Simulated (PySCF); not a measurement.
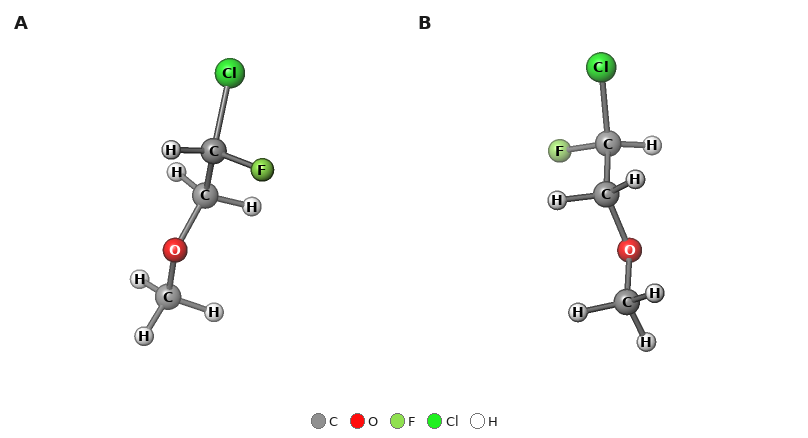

Atoms fade into the background with distance from the viewer. The computed structure is the end point of a GFN2-xTB optimisation. No frequency run is at hand to confirm it as a minimum.

> Can A be turned into B by a rotation alone?

Yes. They are the same structure, C3H6ClFO (COC[C@@H](F)Cl), seen from two directions: a rotation takes one into the other. The geometry is chiral (C1), so its mirror image would differ.

Run time: the TDDFT CAM-B3LYP/def2-SVPD run behind this (12 atoms in its input) took 32 s of wall time on one thread (processor not recorded).
